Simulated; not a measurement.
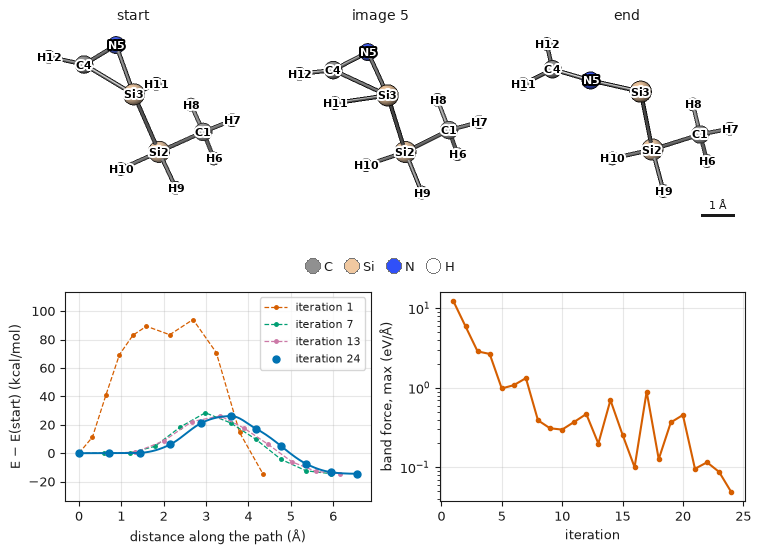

A search for the minimum-energy path of C₂H₇NSi₂ by the nudged elastic band. Images are numbered from 0 (start) to 10 (end). The plot follows the band through its iterations. A ball-and-stick model, seen from a free direction.

Theory: RKS B3LYP-D4/def2-SVP. Run with 9 movable images; climbing image; force threshold 0.05 eV/Å; iteration limit 60; starting path through a guess of the saddle point.

Did the band converge, and can the barrier be trusted?

The result is final at these settings. The band converged in 24 iterations. The largest component of the band force went from 12 to 0.049 eV/Å. The climbing image converged on the top of the path. Its vibrational analysis gives one imaginary mode (649i cm⁻¹), as a transition state must have. The first iteration put the highest image at 94.1 kcal/mol. The highest point, image 5, lies 26.1 kcal/mol above the start and 40.6 kcal/mol above the end; the end is at −14.4 kcal/mol relative to the start.

Cost: 8.6 min on 2 threads of Arm Neoverse V2 (shared host), peak memory 0.26 GiB.
